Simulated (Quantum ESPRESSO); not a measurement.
# Tuning the work function of Al(100), part 6 of 8

Wanted: work-function changes of Al(100) along a row of adsorbates.

Quantum ESPRESSO 7.5; plane-wave DFT, PBE, GBRV ultrasoft pseudopotentials.

So far. Step 7 (Projections on atomic orbitals, O overlayer): The atomic orbitals miss 1.3 % of the occupied states; for empty states the projections can miss much more. Step 8 (Relaxing the ions, Se overlayer): The relaxation lowers the energy by 94 meV an atom. On the free atoms the largest force ends at 0.014 eV/Å.

### 9. Ground state, Se overlayer

Se.esm.in

```
&control
  prefix = 'Se.esm'
  outdir = './out'
  pseudo_dir = './pseudo'
  calculation = 'scf'
  tprnfor = .true.
/
&system
  ibrav = 0
  nat = 6
  ntyp = 2
  ecutwfc = 40
  ecutrho = 200
  occupations = 'smearing'
  smearing = 'mv'
  degauss = 0.02
  assume_isolated = 'esm'
  esm_bc = 'bc1'
/
&electrons
  conv_thr = 1e-07
  mixing_beta = 0.4
  electron_maxstep = 120
  mixing_mode = 'local-TF'
/
ATOMIC_SPECIES
  Al  26.9815  al_pbe_v1.uspp.F.UPF
  Se  78.9710  se_pbe_v1.uspp.F.UPF
CELL_PARAMETERS angstrom
  2.86378246380552 0.00000000000000 0.00000000000000
  0.00000000000000 2.86378246380552 0.00000000000000
  0.00000000000000 0.00000000000000 27.10000000000000
ATOMIC_POSITIONS crystal
  Al  0.000000000000 0.000000000000 -0.182034584700
  Al  0.500000000000 0.500000000000 -0.107311337400
  Al  0.000000000000 0.000000000000 -0.032588090200
  Al  0.500000000000 0.500000000000 0.040731977200
  Al  0.000000000000 0.000000000000 0.112765170100
  Se  0.500000000000 0.500000000000 0.182034584700
K_POINTS automatic
  8 8 1 0 0 0
```

Run with:

```sh
$ OMP_NUM_THREADS=1 mpirun -n 4 pw.x -nk 4 -in Se.esm.in > Se.esm.out
```

The program printed:

```text
[banner, memory and clock lines left out]
Program PWSCF v.7.5 starts
[citation notice left out]

[...]
Message from routine setup:
[...]
bravais-lattice index     =            0
     lattice parameter (alat)  =       5.4118  a.u.
     unit-cell volume          =    1499.8435 (a.u.)^3
     number of atoms/cell      =            6
     number of atomic types    =            2
     number of electrons       =        21.00
     number of Kohn-Sham states=           15
     kinetic-energy cutoff     =      40.0000  Ry
     charge density cutoff     =     200.0000  Ry
     scf convergence threshold =      1.0E-07
     mixing beta               =       0.4000
     number of iterations used =            8  local-TF  mixing
     Exchange-correlation= SLA  PW   PBE  PBE
                           (   1   4   3   4   0   0   0)

     Effective Screening Medium Method
     Boundary Conditions: Vacuum-Slab-Vacuum
     total charge in unit cell        =   0.0000
     grid points for fit at edges     =        4

[...]
PseudoPot. # 1 for Al read from file:
     ./pseudo/al_pbe_v1.uspp.F.UPF
     Pseudo is Ultrasoft + core correction, Zval =  3.0
     Generated by new atomic code, or converted to UPF format
     Using radial grid of  893 points,  3 beta functions with:
                l(1) =   0
                l(2) =   1
                l(3) =   2
     Q(r) pseudized with  8 coefficients,  rinner =    0.900   0.900   0.900
                                                       0.900   0.900

     PseudoPot. # 2 for Se read from file:
     ./pseudo/se_pbe_v1.uspp.F.UPF
     Pseudo is Ultrasoft + core correction, Zval =  6.0
     Generated by new atomic code, or converted to UPF format
     Using radial grid of  877 points,  6 beta functions with:
                l(1) =   0
                l(2) =   0
                l(3) =   1
                l(4) =   1
                l(5) =   2
                l(6) =   2
     Q(r) pseudized with  8 coefficients,  rinner =    1.300   1.300   1.300
                                                       1.300   1.300

     atomic species   valence    mass     pseudopotential
     Al                3.00    26.98150     Al( 1.00)
     Se                6.00    78.97100     Se( 1.00)

      8 Sym. Ops. (no inversion) found

[...]
number of k points=    15  Marzari-Vanderbilt smearing, width (Ry)=  0.0200
[...]
Dense  grid:    71623 G-vectors     FFT dimensions: (  25,  25, 240)

     Smooth grid:    51267 G-vectors     FFT dimensions: (  24,  24, 216)

     Initial potential from superposition of free atoms

     starting charge      20.9876, renormalised to      21.0000

     negative rho (up, down):  1.839E-04 0.000E+00
     Starting wfcs are   24 randomized atomic wfcs

     per-process dynamical memory:    54.0 Mb

     Self-consistent Calculation

     iteration #  1     ecut=    40.00 Ry     beta= 0.40
     Davidson diagonalization with overlap
     ethr =  1.00E-02,  avg # of iterations =  4.5

     negative rho (up, down):  9.129E-06 0.000E+00

     total energy              =     -76.91560349 Ry
     estimated scf accuracy    <       1.32280165 Ry

     iteration #  2     ecut=    40.00 Ry     beta= 0.40
[...]
negative rho (up, down):  8.603E-08 0.000E+00

[...]
total energy              =     -76.93254737 Ry
     estimated scf accuracy    <       0.47913456 Ry

     iteration #  3     ecut=    40.00 Ry     beta= 0.40
[...]
negative rho (up, down):  1.770E-04 0.000E+00

[...]
total energy              =     -76.98536774 Ry
     estimated scf accuracy    <       0.04434777 Ry

     iteration #  4     ecut=    40.00 Ry     beta= 0.40
[...]
negative rho (up, down):  5.209E-04 0.000E+00

[...]
total energy              =     -77.09666931 Ry
     estimated scf accuracy    <       0.06038808 Ry

     iteration #  5     ecut=    40.00 Ry     beta= 0.40
[...]
negative rho (up, down):  4.897E-04 0.000E+00

[...]
total energy              =     -77.09589933 Ry
     estimated scf accuracy    <       0.08586369 Ry

     iteration #  6     ecut=    40.00 Ry     beta= 0.40
[...]
negative rho (up, down):  1.079E-04 0.000E+00

[...]
total energy              =     -77.08750642 Ry
     estimated scf accuracy    <       0.09139513 Ry

[...]
iteration # 32     ecut=    40.00 Ry     beta= 0.40
[...]
negative rho (up, down):  2.061E-04 0.000E+00

[...]
total energy              =     -77.08585070 Ry
     estimated scf accuracy    <       0.00000233 Ry

     iteration # 33     ecut=    40.00 Ry     beta= 0.40
[...]
negative rho (up, down):  2.287E-04 0.000E+00

[...]
total energy              =     -77.08583120 Ry
     estimated scf accuracy    <       0.00000090 Ry

     iteration # 34     ecut=    40.00 Ry     beta= 0.40
[...]
negative rho (up, down):  2.542E-04 0.000E+00

[...]
total energy              =     -77.08581706 Ry
     estimated scf accuracy    <       0.00000035 Ry

     iteration # 35     ecut=    40.00 Ry     beta= 0.40
[...]
negative rho (up, down):  2.743E-04 0.000E+00

[...]
End of self-consistent calculation

          k = 0.0000 0.0000 0.0000 (  6479 PWs)   bands (ev):

   -20.1945 -15.2393 -14.3375 -12.8854 -11.1003  -9.1417  -7.0750  -4.1032
    -3.4382  -3.4382  -1.8194  -0.4837  -0.2074   0.7329   1.3601

          k = 0.0000 0.1250 0.0000 (  6455 PWs)   bands (ev):

   -19.9655 -14.9593 -14.0610 -12.6152 -10.8385  -8.8890  -6.8182  -5.5424
    -3.8385  -3.2526  -2.0637  -1.5614  -1.1840  -0.2058   0.0747

[...]
the Fermi energy is    -4.3023 ev

!    total energy              =     -77.08581218 Ry
     estimated scf accuracy    <       0.00000007 Ry
     smearing contrib. (-TS)   =      -0.00026038 Ry
     internal energy E=F+TS    =     -77.08555181 Ry

     The total energy is F=E-TS. E is the sum of the following terms:
     one-electron contribution =    1500.69790909 Ry
     hartree contribution      =    -748.97317329 Ry
     xc contribution           =     -51.11022011 Ry
     ewald contribution        =    -777.70006750 Ry

     convergence has been achieved in  35 iterations

     negative rho (up, down):  2.743E-04 0.000E+00

     Forces acting on atoms (cartesian axes, Ry/au):

     atom    1 type  1   force =     0.00000000    0.00000000   -0.00401848
     atom    2 type  1   force =     0.00000000    0.00000000    0.00543208
     atom    3 type  1   force =     0.00000000    0.00000000   -0.00136050
     atom    4 type  1   force =     0.00000000    0.00000000    0.00038285
     atom    5 type  1   force =     0.00000000    0.00000000    0.00016865
     atom    6 type  2   force =     0.00000000    0.00000000   -0.00075699

     Total force =     0.006947     Total SCF correction =     0.000578

[...]
```

Wall time 50 s (4 MPI ranks of Arm Neoverse V1, shared host); peak memory 0.65 GiB.

This step gave:

```
Fermi energy                                                   : -4.302 eV
vacuum line at the lower end of the cell, over the Fermi level : 4.244 eV
vacuum line at the upper end of the cell, over the Fermi level : 4.361 eV
```

The potential energy, planar mean oscillates, so the rows of the table below give means over windows of 1.98 Å about each position, cut where the curve ends. Its maxima inside the range that stand out by 2 % of the span (Å: eV): -4.0: -2.05, -1.9: -2.01, 0.1: -2.27, 2.0: -2.50, 4.0: -3.46. Its minima: -5.0: -11.8, -2.9: -12.0, -0.9: -12.0, 1.1: -12.2, 3.0: -12.5, 5.0: -20.1.

Electrostatic potential energy of an electron; zero at the Fermi level. Table of potential energy, planar mean by z; means over each step:

```
 z (Å)  potential energy, planar mean (eV)
-12.56                                4.24
-10.58                                4.24
 -8.60                                4.23
 -6.62                                2.68
 -4.64                               -6.69
 -2.66                               -6.89
 -0.68                               -6.92
  1.30                               -7.10
  3.28                               -7.63
  5.26                               -9.22
  7.24                                4.16
  9.22                                4.36
 11.20                                4.36
 13.18                                4.36
```

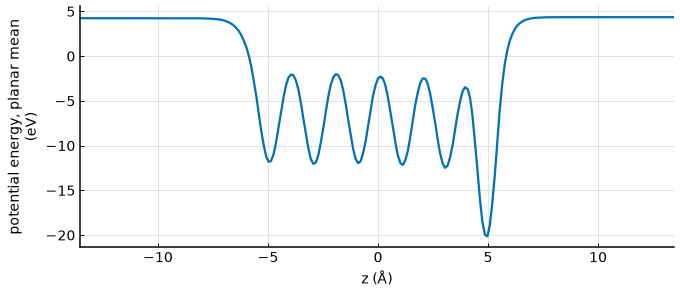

Potential energy, planar mean against z.

The covered face stands at 4.36 eV against 4.20 eV when clean.

Inside the slab this potential holds the local part of the pseudopotentials, which can be repulsive at the nuclei; only its value in the vacuum has a meaning of its own.

### 10. Projections on atomic orbitals, Se overlayer

Se.pdos.in

```
&projwfc
  prefix = 'Se.esm'
  outdir = './out'
  filpdos = 'Se.pdos'
  Emin = -12.302
  Emax = -0.302
  DeltaE = 0.1
  ngauss = 0
  degauss = 0.01
/
```

Run with:

```sh
$ OMP_NUM_THREADS=1 mpirun -n 4 projwfc.x -in Se.pdos.in > Se.pdos.out
```

The program printed:

```text
[banner, memory and clock lines left out]
Program PROJWFC v.7.5 starts

          URL

     ./out/Se.esm.save/

     IMPORTANT: XC functional enforced from input :
     Exchange-correlation= PBE
                           (   1   4   3   4   0   0   0)
     Any further DFT definition will be discarded
     Please, verify this is what you really want

     negative rho (up, down):  2.743E-04 0.000E+00

     Gaussian broadening (read from input): ngauss,degauss=   0    0.010000

     Calling projwave ....
     one sub-group per band group will be used

     linear algebra parallelized on   4 procs

  Problem Sizes
  natomwfc =           24
  nx       =           12
  nbnd     =           15
  nkstot   =           15
  npwx     =         1720
  nkb      =           63

     Atomic states used for projection
     (read from pseudopotential files):

     state #   1: atom   1 (Al ), wfc  1 (l=0 m= 1)
     state #   2: atom   1 (Al ), wfc  2 (l=1 m= 1)
     state #   3: atom   1 (Al ), wfc  2 (l=1 m= 2)
     state #   4: atom   1 (Al ), wfc  2 (l=1 m= 3)
     state #   5: atom   2 (Al ), wfc  1 (l=0 m= 1)
     state #   6: atom   2 (Al ), wfc  2 (l=1 m= 1)
     state #   7: atom   2 (Al ), wfc  2 (l=1 m= 2)
     state #   8: atom   2 (Al ), wfc  2 (l=1 m= 3)
     state #   9: atom   3 (Al ), wfc  1 (l=0 m= 1)
     state #  10: atom   3 (Al ), wfc  2 (l=1 m= 1)
     state #  11: atom   3 (Al ), wfc  2 (l=1 m= 2)
     state #  12: atom   3 (Al ), wfc  2 (l=1 m= 3)
     state #  13: atom   4 (Al ), wfc  1 (l=0 m= 1)
     state #  14: atom   4 (Al ), wfc  2 (l=1 m= 1)
     state #  15: atom   4 (Al ), wfc  2 (l=1 m= 2)
     state #  16: atom   4 (Al ), wfc  2 (l=1 m= 3)
     state #  17: atom   5 (Al ), wfc  1 (l=0 m= 1)
     state #  18: atom   5 (Al ), wfc  2 (l=1 m= 1)
     state #  19: atom   5 (Al ), wfc  2 (l=1 m= 2)
     state #  20: atom   5 (Al ), wfc  2 (l=1 m= 3)
     state #  21: atom   6 (Se ), wfc  1 (l=0 m= 1)
     state #  22: atom   6 (Se ), wfc  2 (l=1 m= 1)
     state #  23: atom   6 (Se ), wfc  2 (l=1 m= 2)
     state #  24: atom   6 (Se ), wfc  2 (l=1 m= 3)

[... projections of each state ...]
Lowdin Charges:

     Atom #   1: total charge =   2.9557, s =  1.0898,
     Atom #   1: total charge =   2.9557, p =  1.8658, pz=  0.5786, px=  0.6436, py=  0.6436,
     Atom #   2: total charge =   2.9465, s =  0.9239,
     Atom #   2: total charge =   2.9465, p =  2.0226, pz=  0.6764, px=  0.6731, py=  0.6731,
     Atom #   3: total charge =   2.9789, s =  0.9264,
     Atom #   3: total charge =   2.9789, p =  2.0525, pz=  0.6793, px=  0.6866, py=  0.6866,
     Atom #   4: total charge =   2.9684, s =  0.8901,
     Atom #   4: total charge =   2.9684, p =  2.0783, pz=  0.7175, px=  0.6804, py=  0.6804,
     Atom #   5: total charge =   2.8120, s =  0.9656,
     Atom #   5: total charge =   2.8120, p =  1.8465, pz=  0.5801, px=  0.6332, py=  0.6332,
     Atom #   6: total charge =   6.0412, s =  1.8564,
     Atom #   6: total charge =   6.0412, p =  4.1848, pz=  1.5676, px=  1.3086, py=  1.3086,
     Spilling Parameter:   0.0142

Note: The following floating-point exceptions are signalling: IEEE_DIVIDE_BY_ZERO IEEE_UNDERFLOW_FLAG
Note: The following floating-point exceptions are signalling: IEEE_DIVIDE_BY_ZERO IEEE_UNDERFLOW_FLAG
Note: The following floating-point exceptions are signalling: IEEE_DIVIDE_BY_ZERO IEEE_UNDERFLOW_FLAG
Note: The following floating-point exceptions are signalling: IEEE_DIVIDE_BY_ZERO IEEE_UNDERFLOW_FLAG
```

It took 0.94 s on 4 MPI ranks; peak memory 0.1 GiB; 3.5 s of CPU time.

Read from the output:

```
spilling of the projection : 0.0142
```

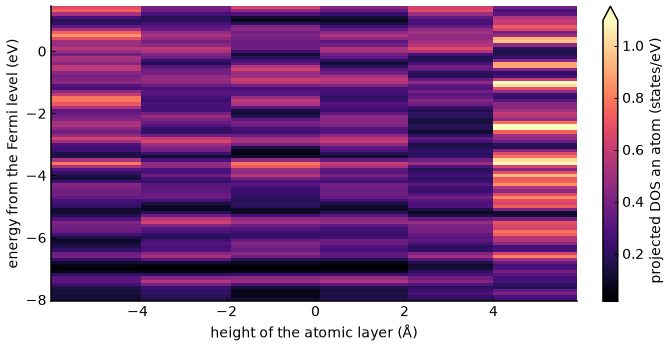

Projected DOS an atom over height of the atomic layer and energy from the Fermi level. Columns are the atomic layers from the bottom up.

The atomic orbitals miss 1.4 % of the occupied states; for empty states the projections can miss much more.

[end of part 6 of 8]

[Logs are printed without paths, hosts, clocks, repeated set-up lines and the standing remarks that a program may print on its own settings, such as how far it seeks lower states.]

[Hosts, paths, dates, database ids (printed as entryN), source tags and the programs' standing remarks are cut or masked in the printed files.]

[Maps of the electrostatic potential energy from the unnamed code leave out the sawtooth potential of an applied field or a dipole correction, so their vacuum need not be flat; planar profiles and work functions include it.]
